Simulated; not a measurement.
# Ag wire along [110], 2 atoms a period: bands by functional and under strain

Aim: is the Ag wire along [110], 2 atoms a period a metal or a semiconductor?

Method: DFT PBE, plane waves, PAW; relaxation of a wire's period, in the first sound run; inputs show where later runs differ.

**1. The structure**

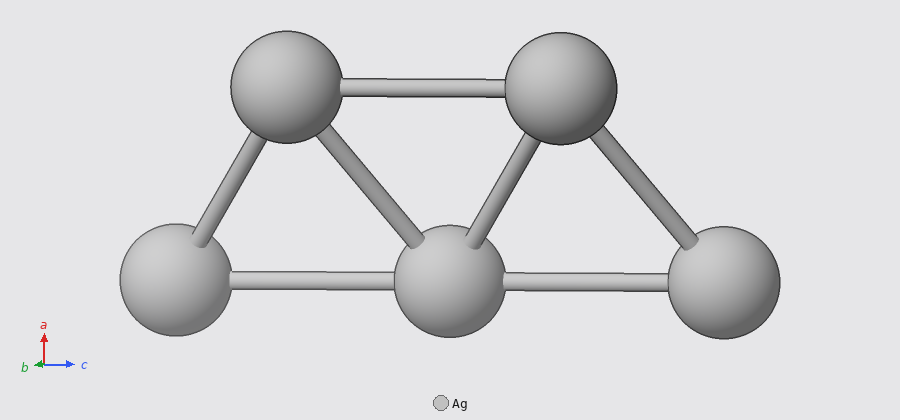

The cell as given, from the side, with the c axis across the page (silver light grey). 1×1×2 cells are drawn. Some periodic images of atoms are drawn too.

The cell holds 2 atoms: 2 Ag. Its edges and angles: a = 8.875 Å, b = 8.267 Å, c = 2.934 Å, α = 90.0°, β = 90.0°, γ = 90.0°. Vacuum lies along a and b. The structure's axis is c.

**2. The relaxed wire**

Band widths follow the bond lengths, so the wire is relaxed first. The atoms and the third cell vector are free; the box across stays fixed as vacuum. A Fermi-Dirac smearing is set since the result may be a metal. The pressure printed is a third of the stress's trace over the whole box, vacuum included; only the stress along the axis is relaxed.

input.yaml

```yaml
crystal:
  lattice:
    - [8.875, 0.0, 0.0]
    - [0.0, 8.267, 0.0]
    - [0.0, 0.0, 2.9344931419]
  atoms:
    - { symbol: Ag, position: [0.383098592, 0.411273739, 0.0] }
    - { symbol: Ag, position: [0.616901408, 0.588756087, 0.5] }
kpoints:
  mp_grid: { grid: [1, 1, 28] }
scf:
  occupations: { method: fermi_dirac, width: 0.05 }
hamiltonian:
  xc: pbe
relax:
  cell: { fix: [a, b, alpha, beta, gamma] }
  max_steps: 60
```

Command:

```bash
$ dft run input.yaml --threads 8 --pin off --max-ram 16384MiB --backend cpu --events-out ev --progress --plain --runs-dir out
```

Numbers of over 12 decimals in the logs are rounded to 6 here.

What it wrote:

```text
Engine: dft, aarch64-unknown-linux-gnu
Pseudopotentials: kind: paw
Pseudopotential: Ag, paw, valence charge 19, recommended cutoff 420 eV (normal), Ag.paw
Functional definition: PBE
  parameter kappa = 0.804
  parameter beta = 0.066725
  exchange = pbe_x(kappa = kappa, mu = beta*pi^2/3)
  correlation = pbe_c(beta = beta)
Crystal: 2 atoms, lattice volume = 215.303 Å³
Basis set: ecut = 420 eV, 4171 PW (Γ), exchange–correlation on 120×120×40 points (8 copies of the dense FFT grid, shifted against one another)
Bands: 23, of which v1, the nominal top of the filled ones, is band 19 counted from 1 (18 counted from 0)
Symmetry: 4 space group operations
Space group: P21/m (ITA 11), of the structure as read, at distance tolerance 6.0e-5 Å
k-points: 15 of 28
Non-local potential: Ag, projectors of the file, l = 0: 3, l = 1: 2, l = 2: 2, l = 3: 1
PAW form: soft (Blöchl's): semilocal exchange-correlation on the pseudo side does not see the compensation charge
PAW one-centre angular grid: Ag, 590 points (default); XC on 64 Gauss nodes
Initial density: superposition of atomic densities (neutral atoms: chi_scale 0, normalization atom), corrected by the library's trained network
Initial wavefunctions: pseudopotential atomic-orbital guess
Functional: x = pbe(κ = 0.804, μ = 0.219515), c = pbe(β = 0.066725)
SCF iter   1: F=—  HF=-15178.980319 eV  |F-HF|=—  |Δ(HF+E_count)|=         —  Δρ=1.34e-3  dr2=1.41e-2  ethr=1.77e-3  ⟨swp⟩=6.3  Hψ=1497  notcnv=0
preconditioner: auto → LDOS  [insulator: Δε(μ)=0.154 eV  Ē_g=6.560 eV  σ=0.050 eV  W_gap=0.64  n_scr=20 (ndim 8)  ℏωp=11.9 eV  f_vac=0.684  D(μ)=1.18/eV (n_scr^D=4)  ε∞_Penn≈4.3  β→1.0]
SCF iter   2: F=—  HF=-15178.980853 eV  |F-HF|=—  |Δ(HF+E_count)|=   5.34e-4  Δρ=1.74e-3  dr2=1.30e-2  ethr=3.70e-5  ⟨swp⟩=2.3  Hψ=694  notcnv=0  defer=2
SCF iter   3: F=—  HF=-15178.977989 eV  |F-HF|=—  |Δ(HF+E_count)|=   2.86e-3  Δρ=3.04e-4  dr2=4.44e-4  ethr=3.43e-5  ⟨swp⟩=2.0  Hψ=566  notcnv=0  defer=2
SCF iter   4: F=—  HF=-15178.978041 eV  |F-HF|=—  |Δ(HF+E_count)|=   5.18e-5  Δρ=1.99e-4  dr2=9.11e-5  ethr=1.17e-6  ⟨swp⟩=2.0  Hψ=508  notcnv=0  defer=2
SCF iter   5: F=—  HF=-15178.978012 eV  |F-HF|=—  |Δ(HF+E_count)|=   2.91e-5  Δρ=8.86e-5  dr2=1.56e-5  ethr=2.40e-7  ⟨swp⟩=2.0  Hψ=573  notcnv=0  defer=2
SCF iter   6: F=—  HF=-15178.978014 eV  |F-HF|=—  |Δ(HF+E_count)|=   1.89e-6  Δρ=2.06e-5  dr2=9.91e-7  ethr=4.11e-8  ⟨swp⟩=2.0  Hψ=503  notcnv=0  defer=2
SCF iter   7: F=-15178.978015 eV  HF=-15178.978015 eV  |F-HF|=3.05e-8  |Δ(HF+E_count)|=   1.00e-6  Δρ=4.16e-6  dr2=4.12e-8  ethr=2.63e-10  ⟨swp⟩=3.0  Hψ=1476  notcnv=0
SCF 1 converged in 7 iterations: F = -15178.978015 eV  dr2 = 4.12e-8
  greatest PAW one-centre occupation: 1.000 electrons in one spin orbital (limit 2), on the Ag atom at site 1 (counted from 0), in its partial waves of l = 0
relax step   1: F+E_penalty+E_count = -15178.97801469 eV  Δ(F+E_penalty+E_count) = +0.000e0 eV  max|allowed force component| = 4.521e-1 eV/Å  Δτ_max = 0.0000 Å  P = -1.075 GPa  Ω = 215.303 Å³  fix = [a, b, alpha, beta, gamma]  reactions: a -0.661, b -0.387 GPa; gamma +0.506 GPa/rad  (7 SCF iters, dr2 threshold 1.00e-7 eV, accepted)
Crystal: 2 atoms, lattice volume = 207.364 Å³
Basis set: ecut = 420 eV, 4063 PW (Γ), exchange–correlation on 120×120×40 points (8 copies of the dense FFT grid, shifted against one another)
Initial density: handed on by an earlier stage of this run
Initial wavefunctions: those handed on with the density
iter 1 solved again at ethr=3.24e-5 eV; its pass at ethr=3.10e-3 eV (dr2=1.23e-2 eV) is discarded
SCF iter   1: F=—  HF=-15179.117333 eV  |F-HF|=—  |Δ(HF+E_count)|=         —  Δρ=2.54e-3  dr2=1.32e-2  ethr=3.24e-5  ⟨swp⟩=2.0  Hψ=1894  notcnv=0
preconditioner: auto → LDOS  [metal: Δε(μ)=0.081 eV  Ē_g=6.810 eV  σ=0.050 eV  W_gap=0.38  n_scr=20 (ndim 8)  ℏωp=12.1 eV  f_vac=0.690  D(μ)=1.51/eV (n_scr^D=8)  β→1.0]
SCF iter   2: F=—  HF=-15179.120146 eV  |F-HF|=—  |Δ(HF+E_count)|=   2.81e-3  Δρ=3.55e-3  dr2=2.09e-2  ethr=3.24e-5  ⟨swp⟩=2.0  Hψ=690  notcnv=0
SCF iter   3: F=—  HF=-15179.114443 eV  |F-HF|=—  |Δ(HF+E_count)|=   5.70e-3  Δρ=6.10e-4  dr2=4.85e-4  ethr=3.24e-5  ⟨swp⟩=2.5  Hψ=658  notcnv=0
SCF iter   4: F=—  HF=-15179.114479 eV  |F-HF|=—  |Δ(HF+E_count)|=   3.66e-5  Δρ=9.43e-5  dr2=3.64e-5  ethr=1.28e-6  ⟨swp⟩=2.0  Hψ=627  notcnv=0
SCF iter   5: F=—  HF=-15179.114510 eV  |F-HF|=—  |Δ(HF+E_count)|=   3.08e-5  Δρ=3.73e-5  dr2=1.58e-6  ethr=9.57e-8  ⟨swp⟩=2.0  Hψ=511  notcnv=0
SCF iter   6: F=-15179.114513 eV  HF=-15179.114513 eV  |F-HF|=5.81e-8  |Δ(HF+E_count)|=   2.70e-6  Δρ=8.07e-6  dr2=1.06e-7  ethr=5.26e-10  ⟨swp⟩=5.0  Hψ=1309  notcnv=0
SCF 2 converged in 6 iterations: F = -15179.114513 eV  dr2 = 1.06e-7
relax step   2: F+E_penalty+E_count = -15179.11451294 eV  Δ(F+E_penalty+E_count) = -1.365e-1 eV  max|allowed force component| = 2.051e-2 eV/Å  Δτ_max = 0.0821 Å  P = -0.355 GPa  Ω = 207.364 Å³  energy of the carried Pulay correction = +6.193e-4 eV  fix = [a, b, alpha, beta, gamma]  reactions: a +0.010, b -0.048 GPa; gamma +0.037 GPa/rad  (6 SCF iters, dr2 threshold 2.00e-7 eV, accepted)
Crystal: 2 atoms, lattice volume = 199.648 Å³
Basis set: ecut = 420 eV, 3931 PW (Γ), exchange–correlation on 120×120×40 points (8 copies of the dense FFT grid, shifted against one another)
iter 1 solved again at ethr=1.13e-5 eV; its pass at ethr=3.10e-3 eV (dr2=4.29e-3 eV) is discarded
SCF iter   1: F=—  HF=-15179.140092 eV  |F-HF|=—  |Δ(HF+E_count)|=         —  Δρ=1.41e-3  dr2=4.52e-3  ethr=1.13e-5  ⟨swp⟩=2.0  Hψ=1900  notcnv=0
preconditioner: auto → LDOS  [insulator: Δε(μ)=0.189 eV  Ē_g=7.026 eV  σ=0.050 eV  W_gap=0.74  n_scr=20 (ndim 8)  ℏωp=12.3 eV  f_vac=0.690  D(μ)=0.75/eV (n_scr^D=4)  ε∞_Penn≈4.1  β→1.0]
SCF iter   2: F=—  HF=-15179.141363 eV  |F-HF|=—  |Δ(HF+E_count)|=   1.27e-3  Δρ=2.19e-3  dr2=8.49e-3  ethr=1.13e-5  ⟨swp⟩=2.0  Hψ=690  notcnv=0
SCF iter   3: F=—  HF=-15179.139134 eV  |F-HF|=—  |Δ(HF+E_count)|=   2.23e-3  Δρ=5.62e-4  dr2=5.06e-4  ethr=1.13e-5  ⟨swp⟩=2.0  Hψ=558  notcnv=0
SCF iter   4: F=—  HF=-15179.139050 eV  |F-HF|=—  |Δ(HF+E_count)|=   8.41e-5  Δρ=4.08e-5  dr2=4.04e-6  ethr=1.33e-6  ⟨swp⟩=2.0  Hψ=510  notcnv=0
SCF iter   5: F=—  HF=-15179.139055 eV  |F-HF|=—  |Δ(HF+E_count)|=   4.63e-6  Δρ=1.85e-5  dr2=8.81e-7  ethr=1.06e-8  ⟨swp⟩=2.0  Hψ=633  notcnv=0
SCF iter   6: F=-15179.139055 eV  HF=-15179.139055 eV  |F-HF|=7.07e-9  |Δ(HF+E_count)|=   1.72e-8  Δρ=4.86e-6  dr2=6.57e-8  ethr=5.26e-10  ⟨swp⟩=4.1  Hψ=1145  notcnv=0
SCF 3 converged in 6 iterations: F = -15179.139055 eV  dr2 = 6.57e-8
relax step   3: F+E_penalty+E_count = -15179.13905456 eV  Δ(F+E_penalty+E_count) = -2.454e-2 eV  max|allowed force component| = 1.261e-1 eV/Å  Δτ_max = 0.0062 Å  P = +0.164 GPa  Ω = 199.648 Å³  energy of the carried Pulay correction = +1.260e-3 eV  fix = [a, b, alpha, beta, gamma]  reactions: a +0.247, b +0.077 GPa; gamma -0.123 GPa/rad  (6 SCF iters, dr2 threshold 2.00e-7 eV, accepted)
[...]
relax step   4: F+E_penalty+E_count = -15179.14188645 eV  Δ(F+E_penalty+E_count) = -2.832e-3 eV  max|allowed force component| = 1.997e-2 eV/Å  Δτ_max = 0.0216 Å  P = +0.003 GPa  Ω = 199.685 Å³  energy of the carried Pulay correction = +1.257e-3 eV  fix = [a, b, alpha, beta, gamma]  reactions: a +0.018, b -0.043 GPa; gamma +0.040 GPa/rad  (5 SCF iters, dr2 threshold 2.00e-7 eV, accepted)
[...]
relax step   5: F+E_penalty+E_count = -15179.14216510 eV  Δ(F+E_penalty+E_count) = -2.786e-4 eV  max|allowed force component| = 2.446e-3 eV/Å  Δτ_max = 0.0376 Å  P = +0.008 GPa  Ω = 199.917 Å³  energy of the carried Pulay correction = +1.237e-3 eV  fix = [a, b, alpha, beta, gamma]  reactions: a +0.044, b -0.024 GPa; gamma +0.019 GPa/rad  (6 SCF iters, dr2 threshold 2.49e-8 eV, accepted)
[...]
relax step   6: F+E_penalty+E_count = -15179.14221271 eV  Δ(F+E_penalty+E_count) = -4.761e-5 eV  max|allowed force component| = 2.167e-3 eV/Å  Δτ_max = 0.0248 Å  P = +0.003 GPa  Ω = 199.928 Å³  energy of the carried Pulay correction = +1.236e-3 eV  fix = [a, b, alpha, beta, gamma]  reactions: a +0.035, b -0.025 GPa; gamma +0.024 GPa/rad  (9 SCF iters, accepted)
Initial wavefunctions: pseudopotential atomic-orbital guess (no wavefunctions were taken with the density)
iter 1 solved again at ethr=3.67e-7 eV; its pass at ethr=3.10e-3 eV (dr2=1.40e-4 eV) is discarded
SCF iter   1: F=—  HF=-15179.140847 eV  |F-HF|=—  |Δ(HF+E_count)|=         —  Δρ=1.13e-4  dr2=3.79e-6  ethr=3.67e-7  ⟨swp⟩=3.0  Hψ=2396  notcnv=0
SCF iter   2: F=—  HF=-15179.140861 eV  |F-HF|=—  |Δ(HF+E_count)|=   1.38e-5  Δρ=5.26e-5  dr2=3.94e-6  ethr=9.98e-9  ⟨swp⟩=2.0  Hψ=631  notcnv=0
SCF iter   3: F=—  HF=-15179.140860 eV  |F-HF|=—  |Δ(HF+E_count)|=   9.53e-7  Δρ=2.64e-5  dr2=1.15e-6  ethr=9.98e-9  ⟨swp⟩=2.0  Hψ=630  notcnv=0
SCF iter   4: F=—  HF=-15179.140860 eV  |F-HF|=—  |Δ(HF+E_count)|=   2.74e-7  Δρ=7.98e-6  dr2=1.03e-7  ethr=3.03e-9  ⟨swp⟩=2.0  Hψ=493  notcnv=0
SCF iter   5: F=—  HF=-15179.140860 eV  |F-HF|=—  |Δ(HF+E_count)|=   2.53e-8  Δρ=1.34e-6  dr2=3.23e-9  ethr=2.70e-10  ⟨swp⟩=2.0  Hψ=506  notcnv=0
SCF iter   6: F=—  HF=-15179.140860 eV  |F-HF|=—  |Δ(HF+E_count)|=  5.49e-10  Δρ=1.67e-7  dr2=4.93e-11  ethr=8.51e-12  ⟨swp⟩=2.0  Hψ=511  notcnv=0
SCF iter   7: F=-15179.140860 eV  HF=-15179.140860 eV  |F-HF|=3.64e-12  |Δ(HF+E_count)|=  3.64e-12  Δρ=3.14e-8  dr2=1.72e-12  ethr=1.00e-12  ⟨swp⟩=6.0  Hψ=1542  notcnv=0
SCF 7 converged in 7 iterations: F = -15179.140860 eV  dr2 = 1.72e-12
relax step   7: F+E_penalty+E_count = -15179.14085953 eV  Δ(F+E_penalty+E_count) = +1.353e-3 eV  max|allowed force component| = 2.077e-3 eV/Å  Δτ_max = 0.0000 Å  P = +0.003 GPa  Ω = 199.928 Å³  fix = [a, b, alpha, beta, gamma]  reactions: a +0.036, b -0.025 GPa; gamma +0.023 GPa/rad  stress off target by 2.37e-3 GPa on what of the cell is left free  SCF on the basis re-selected at this cell (its energy is not comparable with the rows above)  (7 SCF iters)
basis re-selected at this cell: Δ(F+E_penalty+E_count) = +1.353e-3 eV, ΔP = +0.000 GPa vs the last step (what re-selecting the basis moved, of the pressure what is left beyond the Pulay correction that the steps carried, after the strain that the cell walked since its last selection, with what the two solves' SCF thresholds leave and, on support functions, any second-order correction that the steps lacked; it is no m [...]
SCF converged after 7 iterations
Free energy (F): -15179.140860 eV
Harris-Foulkes:  -15179.140860 eV  (|F-HF|=3.64e-12)
Internal energy: -15179.134107 eV  (E = F + TS)
E sigma→0 (E₀):  -15179.137483 eV
Entropy (-TS):   -0.006752 eV (-3.376 meV/atom)
Fermi energy:    -0.668856 eV
--- Per-component energies (eV) ---
  E_band       = -1123.867223
  E_kinetic    = 1055.973671
  E_local      = -13807.217098  (includes V_loc(G=0)·N_el)
  E_nonlocal   = 162.180732
  E_hartree    = 6379.711573
  E_xc         = -366.813934
  E_vxc        = -465.476636  (∫ρ·V_xc dr)
  E_paw        = -7807.176493  (= ΣΔE_a)
  E_vpaw       = -828.751768  (= ΣTr[D̂ρ^β])
  E_aug_tail   = 0.000616  (compensation charges beyond the density's cutoff)
  E_ewald      = -795.793176
  E_smearing   = -0.006752  (= −TS)
  E_closure    = 0.000000  (closes the sum)
  Σ components = -15179.140860   (vs F -15179.140860, Δ=0.00e0)
--- Forces (eV/Å), atoms counted from 1 ---
  atom   1  Ag     0.00207741     0.00130425     0.00000000
  atom   2  Ag    -0.00207741    -0.00130425    -0.00000000
  max |Σ_I F_I| component: 4.34e-19 eV/Å
--- Stress (GPa, compression-positive) ---
        0.035926      -0.023076       0.000000
       -0.023076      -0.024598      -0.000000
        0.000000      -0.000000      -0.002370
  P = ⅓ Tr σ = 0.0030 GPa (0.030 kbar)
--- Relaxed structure (6 steps of the walk, 6 accepted, 1 SCFs on fresh bases) ---
  F+E_penalty+E_count = -15179.14085953 eV   max|allowed force component| = 2.077e-3 eV/Å   (the final SCF, on the basis selected at the relaxed cell)
  cell:  # Å, volume = 199.9284 Å³
    - [8.875, 0, 0]
    - [0, 8.267, 0]
    - [0, 0, 2.724947]
  atoms:
    - { symbol: Ag, position: [0.394325, 0.407961, 0] }
    - { symbol: Ag, position: [0.605675, 0.592068, 0.5] }
```

It took 3.7 s on 8 threads of Arm Neoverse V2, shared host; peak memory 0.55 GiB.

Relaxation path:

| step | energy less that of the first step (eV) | largest force component (eV/Å) | pressure (GPa) | volume (Å³) |
| --- | --- | --- | --- | --- |
| 1 | 0.0000 | 0.4521 | -1.07 | 215.30 |
| 2 | -0.1365 | 0.0205 | -0.36 | 207.36 |
| 3 | -0.1610 | 0.1261 | 0.16 | 199.65 |
| 4 | -0.1639 | 0.0200 | 0.00 | 199.68 |
| 5 | -0.1641 | 0.0024 | 0.01 | 199.92 |
| 6 | -0.1642 | 0.0022 | 0.00 | 199.93 |
| 7* | -0.1628 | 0.0021 | 0.00 | 199.93 |

Relaxation steps marked * repeat the geometry before them on a plane-wave basis chosen anew for their cell, so energy and pressure can jump there.

Forces are held to the 4 operations that the run works with; a distortion that breaks them can't arise in this run.

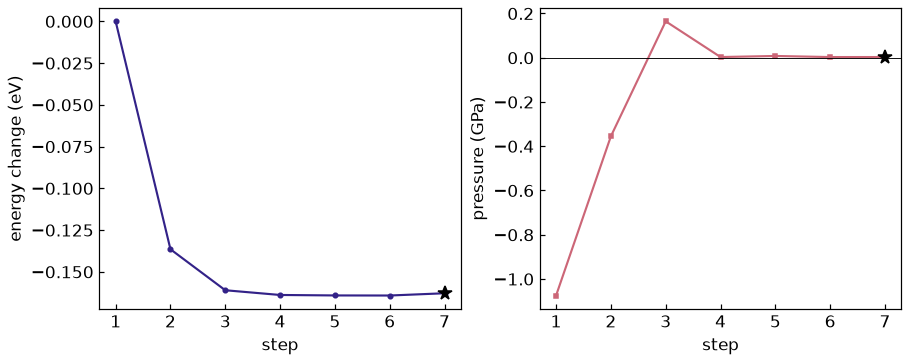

Energy and pressure along the relaxation. Stars mark steps on a basis chosen anew.

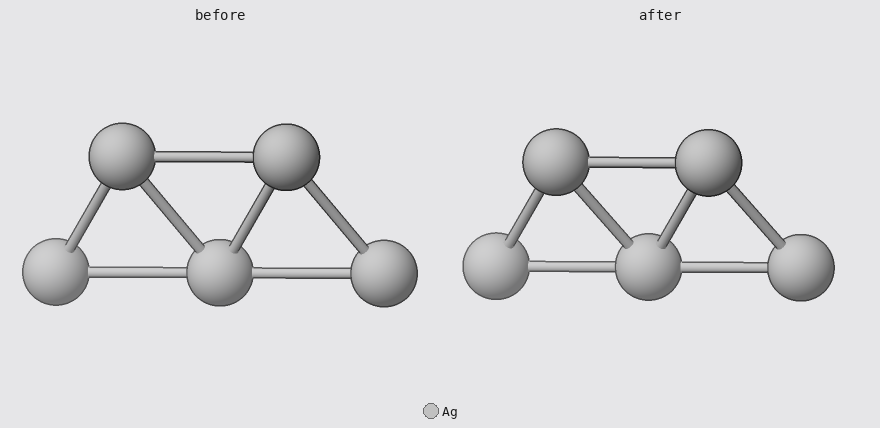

The structure before and after the relaxation, drawn at the same scale.

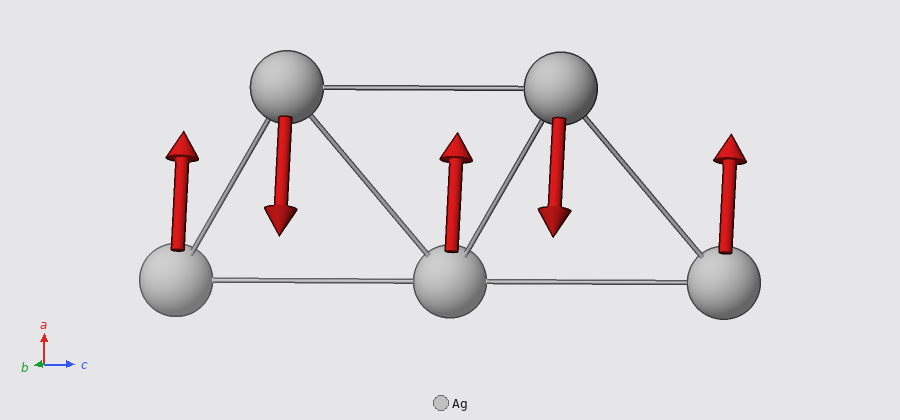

Displacements in the relaxation, exaggerated, measured against the changing cell; the longest in the cell stands for 0.10 Å. 1×1×2 cells are drawn. Some periodic images of atoms are drawn too.

| cell as run | before | after | change |
| --- | --- | --- | --- |
| c (Å) | 2.934 | 2.725 | -7.1 % |

The atoms that moved most (Å, along periodic axes as changes of fractional coordinates times the final cell, across vacuum about the mean position):

| atom | dx | dy | dz | length |
| --- | --- | --- | --- | --- |
| Ag1 | 0.100 | -0.027 | 0.000 | 0.103 |
| Ag2 | -0.100 | 0.027 | 0.000 | 0.103 |

Final coordinates:

```xyz
2
Lattice="8.8750 0.0000 0.0000 0.0000 8.2670 0.0000 0.0000 0.0000 2.7249" Properties=species:S:1:pos:R:3
Ag    3.4996    3.3726    0.0000
Ag    5.3754    4.8946    1.3625
```

Numbers from this step:

```
energy at zero smearing    : -15179.1375 eV
cell length along the wire : 2.725 Å
```

The cell's length comes to 2.725 Å with spin left out.

[end of part 1 of 3]

[Logs are printed without paths, hosts, clocks, repeated set-up lines and the standing remarks that a program may print on its own settings, such as how far it seeks lower states.]

[Hosts, paths, dates, database ids (printed as entryN), source tags and the programs' standing remarks are cut or masked in the printed files.]
